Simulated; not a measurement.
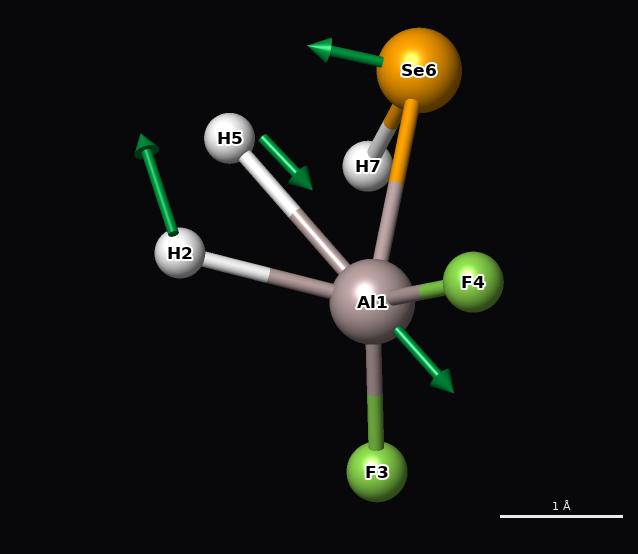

Arrows show the forces on the atoms, 0.9 Å of arrow for 1 eV/Å; forces under a tenth of the largest aren't drawn. Level of theory: PBE0-D4/def2-SVP.

> On which atom is the force largest, and how large is it?

On H2: 1.10 eV/Å.

> Which bond do the forces act along most?

Al1–H2, now 1.654 Å: the forces push its atoms apart, so a first step downhill lengthens it.

List the force components in the frame of the picture (x right, y up, z towards the viewer), in eV/Å.

```
atom     Fx     Fy     Fz
 Al1   0.52  −0.59   0.23
  H2  −0.30   0.92  −0.52
  F3   0.01  −0.01   0.00
  F4   0.00   0.00   0.00
  H5   0.46  −0.48   0.17
 Se6  −0.69   0.15   0.12
  H7  −0.01   0.01   0.01
```

Cost: the PBE0-D4/def2-SVP run behind this (7 atoms in its input) needed 1.8 min on 4 threads of AMD EPYC. The host was shared, so the time is rough. The program was a development build.
